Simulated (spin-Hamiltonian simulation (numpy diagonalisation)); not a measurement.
# Angular dependence of the EPR lines of Mo⁵⁺

Each point is a computed resonance of Mo⁵⁺ at 9.4 GHz for one direction of the field in the zy plane. Spin S = 1/2; g = 1.9284, 1.9361 and 1.9357 along x, y and z; A⊥(⁹⁵Mo) = 65.0 MHz and A∥(⁹⁵Mo) = 205 MHz.

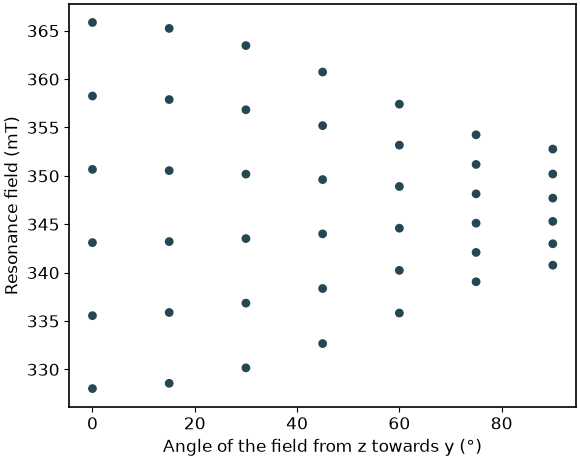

The ⁹⁵Mo nucleus, with spin 5/2, splits the resonance into six. With the field along z the lines run from 328.0 to 365.9 mT, so |A| = g μ_B ΔB/h = 205 MHz for a mean step of 7.57 mT. With the field along y the lines run from 340.8 to 352.8 mT, so |A| = g μ_B ΔB/h = 65.0 MHz for a mean step of 2.40 mT.
